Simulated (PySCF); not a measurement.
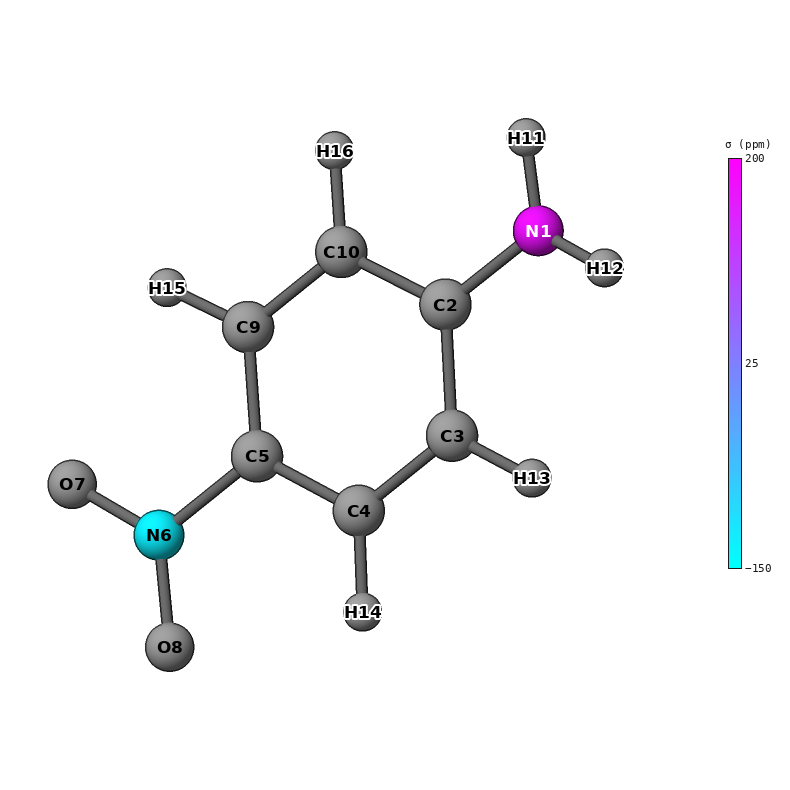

Atoms are coloured by their isotropic NMR shieldings (N only, the others grey). The geometry was computed by an optimisation with PBE0-D3(BJ)/def2-SVP. No frequency run is at hand to confirm it as a minimum. Level of theory: GIAO PBE0/pcSseg-1 NMR shielding, non-relativistic, IEF-PCM chloroform (PySCF 2.14.0).

Give the isotropic NMR shieldings of the N atoms atom by atom.

```tsv
atom	σ (ppm)
N1	175.0
N6	−129.0
```

Time and hardware: the PBE0/pcSseg-1 NMR shielding run behind this (16 atoms in its input) took 34 s (wall time) on one thread of Arm Neoverse V1, with a peak memory of 1.2 GiB. The host was shared with other jobs.
